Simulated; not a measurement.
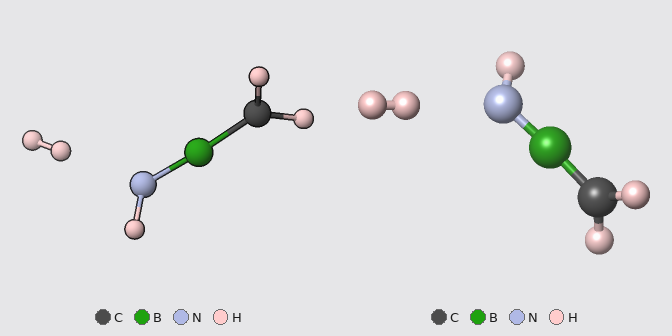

Source: calculation with the program.

Two views of one molecule.

Charge −1, singlet.

### Give the formula.

CH5BN(-), 8 atoms: 1 carbon, 5 hydrogen, 1 boron and 1 nitrogen. Judged by distances it falls into 2 fragments: CH3BN, H2.

### How many bonds of each kind are drawn?

2 C–H, 1 C–B, 1 B–N, 1 H–H, 1 N–H. Sticks follow a distance rule.

The PBE0-D4/def2-TZVPD run behind this (8 atoms in its input) needed 25 s of wall time on 2 threads of Arm Neoverse V1. The host was shared, and the program was a development build.
